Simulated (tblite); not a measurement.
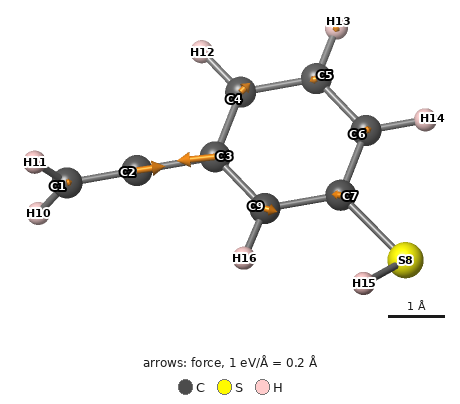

Starting geometry of C₈H₇S (multiplicity 2) with the computed forces as orange arrows. A ball-and-stick model, seen at a tilt.

These are results of GFN2-xTB geometry optimisation, gas phase (tblite), not measurements. 

> Is this structure relaxed? If not, where do the atoms go?

It isn't relaxed: the largest force vector, on C3, is 3.52 eV/Å. The final displacements have little in common with the starting forces (cosine between the two patterns 0.15). The atom that moves furthest after the best rigid fit is H15 (0.49 Å). Largest moves by element: H 0.49 Å, S 0.21 Å, C 0.11 Å. Near-neighbour distances that change, for instance: C2–C3 1.441 → 1.352 Å, C3–C9 1.394 → 1.426 Å, C3–C4 1.402 → 1.426 Å, C7–C9 1.397 → 1.373 Å. Bond angles that change, for instance: H10–C1–H11 117.8° → 114.8°, C4–C3–C9 120.6° → 118.1°, C6–C7–S8 119.7° → 117.5°. Among other motions, torsion angles change about C7–S8 by about 35°. The energy falls by 5.57 kcal/mol in 48 geometry steps. The run took 0.27 s on 1 thread of Arm Neoverse V2, with other jobs on the host.
